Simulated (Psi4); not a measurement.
# GeH2ClF: geometry relaxation

- system: GeH2ClF, SMILES [F][GeH2][Cl]
- method: TPSS/cc-pVDZ, RKS (Psi4 1.11)

The run did not end well. The geometry comes from this level: PBE0-D4/def2-TZVP.

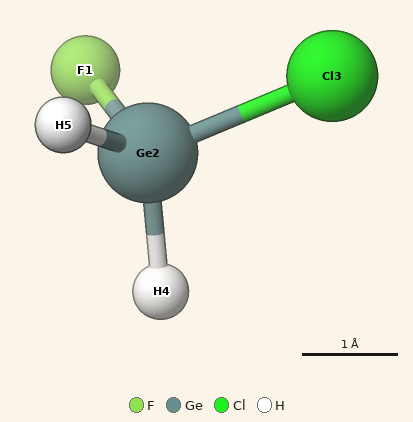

The structure as given in the input (ball-and-stick view, seen at a tilt; atoms are numbered from 1 in the order of the input). Sticks mark near contacts.

The input (run.py):
```python
import numpy as np
from ase.calculators.psi4 import Psi4
from ase.io import read
from ase.optimize import BFGS

atoms = read('clfgeh2.xyz')
calc = Psi4(atoms=atoms, method='tpss', basis='cc-pVDZ', memory='1600MB', num_threads=1, charge=0, multiplicity=1, label='calc')
calc.psi4.set_options({'df_basis_scf': 'def2-universal-jkfit'})
atoms.calc = calc

opt = BFGS(atoms)
done = opt.run(fmax=0.02, steps=40)
print('converged:', done)
for s, p in zip(atoms.symbols, atoms.positions):
    print(f'{s:2s} {p[0]:12.6f} {p[1]:12.6f} {p[2]:12.6f}')
```

File clfgeh2.xyz:
```
5
ClFGeH2
F     -0.242000    -0.508000     1.588600
Ge     0.139900    -0.089200    -0.045500
Cl    -1.390300     1.244900    -0.698900
H      0.067600    -1.375500    -0.867400
H      1.474700     0.654200    -0.018300
```

Run on 1 thread of Intel Xeon @ 2.50GHz (Skylake/Cascade Lake), 189 GiB of memory available, shared host.

Launch command:
```bash
python run.py
```

Output:
```
gradient() will perform analytic gradient computation.

   => Loading Basis Set <=

    Name: CC-PVDZ
    Role: ORBITAL
    Keyword: BASIS

         ---------------------------------------------------------
                                   SCF
                              RKS Reference
                        1 Threads,   1525 MiB Core
         ---------------------------------------------------------

  ==> Geometry <==

    Molecular point group: c1
    Full point group: C1

    Geometry (in Angstrom), charge = 0, multiplicity = 1:

       Center              X                  Y                   Z               Mass
    ------------   -----------------  -----------------  -----------------  -----------------
         F            0.076212545030    -0.725059143119     1.607031995332    18.998403162730
         GE           0.464414345274    -0.298408857520    -0.056289498153    73.921177761000
         CL          -1.086293435245     1.057361148606    -0.727437854424    34.968852682000
         H            0.386627177123    -1.588820189422    -0.890412383998     1.007825032230
         H            1.804688783089     0.456673159165    -0.034736870315     1.007825032230

  Running in c1 symmetry.

  Rotational constants: A =      0.40791  B =      0.11243  C =      0.09148 [cm^-1]
  Rotational constants: A =  12228.96232  B =   3370.57127  C =   2742.39587 [MHz]
  Nuclear repulsion =  276.806692793270315

  Charge       = 0
  Multiplicity = 1
  Electrons    = 60
  Nalpha       = 30
  Nbeta        = 30

  ==> Algorithm <==

  SCF Algorithm Type is DF.
  DIIS enabled.
  MOM disabled.
  Fractional occupation disabled.
  Guess Type is SAD.
  Energy threshold   = 1.00e-08
  Density threshold  = 1.00e-08
  Integral threshold = 1.00e-12

  ==> Primary Basis <==

  Basis Set: CC-PVDZ
    Blend: CC-PVDZ
    Number of shells: 31
    Number of basis functions: 69
    Number of Cartesian functions: 73
    Spherical Harmonics?: true
    Max angular momentum: 2

  ==> DFT Potential <==

   => LibXC <=

    Version 7.1.2

   => Composite Functional: TPSS <=

    TPSS Meta-GGA XC Functional

    Deriv               =              1
    GGA                 =           TRUE
    Meta                =           TRUE

    Exchange Hybrid     =          FALSE
    MP2 Hybrid          =          FALSE

   => Exchange Functionals <=

    1.0000   XC_MGGA_X_TPSS

   => Correlation Functionals <=

    1.0000   XC_MGGA_C_TPSS

   => LibXC Density Thresholds  <==

    XC_MGGA_C_TPSS:  1.00E-15
    XC_MGGA_X_TPSS:  1.00E-15

   => Molecular Quadrature <=

    Radial Scheme          =       TREUTLER
    Pruning Scheme         =           NONE
    Nuclear Scheme         =       TREUTLER

    Blocking Scheme        =         OCTREE
    BS radius alpha        =              1
    Pruning alpha          =              1
    Radial Points          =             75
    Spherical Points       =            302
    Total Points           =         107826
    Total Blocks           =            864
    Max Points             =            256
    Max Functions          =             69
    Weights Tolerance      =       1.00E-15

   => Loading Basis Set <=

    Name: DEF2-UNIVERSAL-JKFIT
    Role: JKFIT
    Keyword: DF_BASIS_SCF
```

Standard output:
```
Step     Time          Energy          fmax
BFGS:    0 00:50:08   -71791.642823        0.999973
BFGS:    1 00:50:59   -71791.661720        0.382678
BFGS:    2 00:51:43   -71791.667438        0.202331
BFGS:    3 00:52:31   -71791.669804        0.167427
BFGS:    4 00:53:09   -71791.670431        0.079652
BFGS:    5 00:53:56   -71791.670640        0.042821
BFGS:    6 00:54:44   -71791.670799        0.039288
```

Trajectory as extended XYZ (Å, eV, eV/Å), 7 frames, from step=0 to step=6:
```
5
Properties=species:S:1:pos:R:3:forces:R:3 step=0 energy=-71791.64341
F    -0.2420   -0.5080    1.5886   -0.1973  -0.2588   0.9455
Ge    0.1399   -0.0892   -0.0455    0.5044  -0.1000  -0.6007
Cl   -1.3903    1.2449   -0.6989   -0.4169   0.3836  -0.2259
H     0.0676   -1.3755   -0.8674   -0.0036  -0.1162  -0.1132
H     1.4747    0.6542   -0.0183    0.1366   0.0852  -0.0294
5
Properties=species:S:1:pos:R:3:forces:R:3 step=1 energy=-71791.66231
F    -0.2469   -0.5118    1.6059   -0.0295  -0.0897   0.2631
Ge    0.1450   -0.0907   -0.0503    0.1196  -0.1093   0.0620
Cl   -1.3984    1.2503   -0.6983   -0.2460   0.2406  -0.1674
H     0.0654   -1.3773   -0.8652   -0.0003  -0.1496  -0.1419
H     1.4746    0.6553   -0.0149    0.1753   0.1034  -0.0363
5
Properties=species:S:1:pos:R:3:forces:R:3 step=2 energy=-71791.66802
F    -0.2483   -0.5140    1.6134    0.0278  -0.0338   0.0343
Ge    0.1483   -0.0930   -0.0503   -0.0601  -0.0374   0.1895
Cl   -1.4046    1.2562   -0.7022   -0.0864   0.1017  -0.0998
H     0.0651   -1.3804   -0.8683    0.0032  -0.1093  -0.1096
H     1.4781    0.6578   -0.0157    0.1313   0.0754  -0.0324
5
Properties=species:S:1:pos:R:3:forces:R:3 step=3 energy=-71791.67039
F    -0.2475   -0.5159    1.6166    0.0404  -0.0178  -0.0248
Ge    0.1496   -0.0946   -0.0487   -0.1016   0.0155   0.1322
Cl   -1.4081    1.2608   -0.7073    0.0181   0.0073  -0.0475
H     0.0660   -1.3839   -0.8732    0.0056  -0.0375  -0.0528
H     1.4831    0.6603   -0.0181    0.0521   0.0297  -0.0248
5
Properties=species:S:1:pos:R:3:forces:R:3 step=4 energy=-71791.67102
F    -0.2460   -0.5171    1.6170    0.0308  -0.0212  -0.0006
Ge    0.1493   -0.0950   -0.0472   -0.0609   0.0233   0.0457
Cl   -1.4082    1.2621   -0.7104    0.0403  -0.0156  -0.0295
H     0.0670   -1.3857   -0.8762    0.0053   0.0095  -0.0155
H     1.4861    0.6613   -0.0199   -0.0004   0.0014  -0.0190
5
Properties=species:S:1:pos:R:3:forces:R:3 step=5 energy=-71791.67122
F    -0.2448   -0.5179    1.6170    0.0219  -0.0239   0.0206
Ge    0.1485   -0.0948   -0.0464   -0.0183   0.0124   0.0007
Cl   -1.4072    1.2622   -0.7120    0.0314  -0.0104  -0.0271
H     0.0677   -1.3860   -0.8776    0.0038   0.0292   0.0009
H     1.4872    0.6615   -0.0210   -0.0231  -0.0097  -0.0155
5
Properties=species:S:1:pos:R:3:forces:R:3 step=6 energy=-71791.67138
F    -0.2436   -0.5189    1.6173    0.0158  -0.0227   0.0279
Ge    0.1475   -0.0944   -0.0457    0.0159  -0.0029  -0.0196
Cl   -1.4060    1.2619   -0.7136    0.0161   0.0003  -0.0274
H     0.0682   -1.3857   -0.8783    0.0016   0.0366   0.0091
H     1.4873    0.6614   -0.0220   -0.0331  -0.0135  -0.0119
```

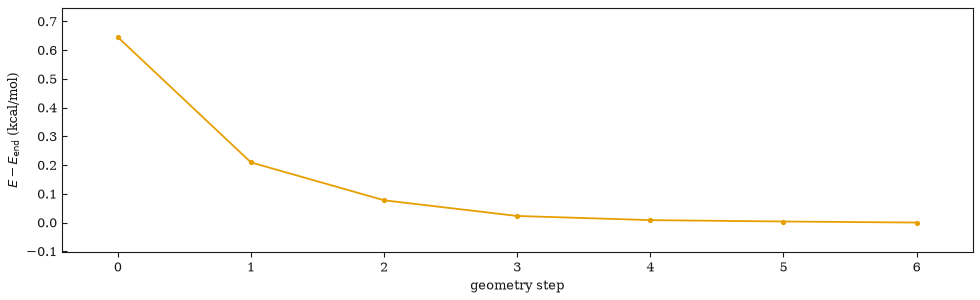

Progress of the relaxation, step by step (steps are counted from 0).

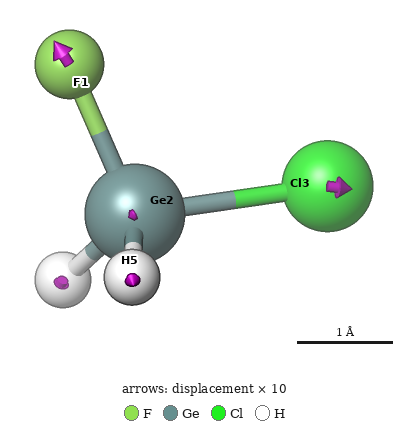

The starting structure with the displacements as pink arrows, magnified 10 times (ball-and-stick view, seen at a tilt). The two geometries are laid on each other by the best rigid fit. The run was cut off at its time limit before the relaxation converged, so the last structure is only a point on the way. The largest move after the best rigid fit is that of F1, 0.031 Å. By element the largest moves are F 0.031 Å, Cl 0.028 Å, H 0.015 Å, Ge 0.008 Å. Among the contacts that change: Ge2–Cl3 2.133 → 2.168 Å, F1–Ge2 1.730 → 1.760 Å, Ge2–H4 1.528 → 1.538 Å. After 6 geometry steps the energy has fallen by 0.65 kcal/mol. Largest force component: 0.95 eV/Å at the start, 0.037 eV/Å at the end. (Atoms are counted from 1 in the order of the input.)

What the run reported:

- outcome: stopped at the time limit
- basis functions: 69
- wall time: 5.7 min (CPU time 3.8 min; the host was busy)
- peak memory: 0.96 GiB

The run was cut off by its time limit, so the output is incomplete.
